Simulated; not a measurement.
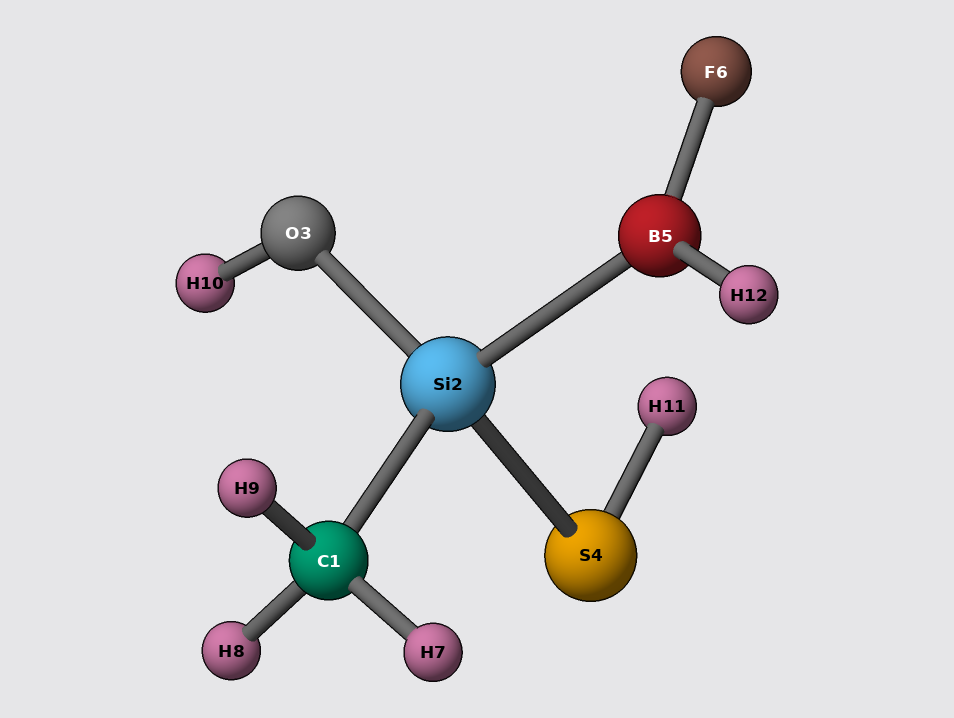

The questions are on Mulliken charges. Computed geometry: PBE0-D4/def2-TZVP optimisation. No frequency run is at hand to confirm it as a minimum. Properties computed with RKS ωB97M-V/def2-TZVPP.

Give the Mulliken charges atom by atom.

| atom | value (e) |
| --- | --- |
| C1 | −0.45 |
| Si2 | 0.42 |
| O3 | −0.37 |
| S4 | −0.28 |
| B5 | 0.18 |
| F6 | −0.20 |
| H7 | 0.13 |
| H8 | 0.12 |
| H9 | 0.12 |
| H10 | 0.17 |
| H11 | 0.13 |
| H12 | 0.03 |

Mulliken values depend strongly on the basis set and can even reverse the polarity of a bond.

Timing: the wB97M-V/def2-TZVPP single point behind this (12 atoms in its input) took 3.1 s (wall time) on one NVIDIA H100 GPU, with 2 threads of AMD EPYC 7R13. The host and GPU were shared, and the program was a development build.
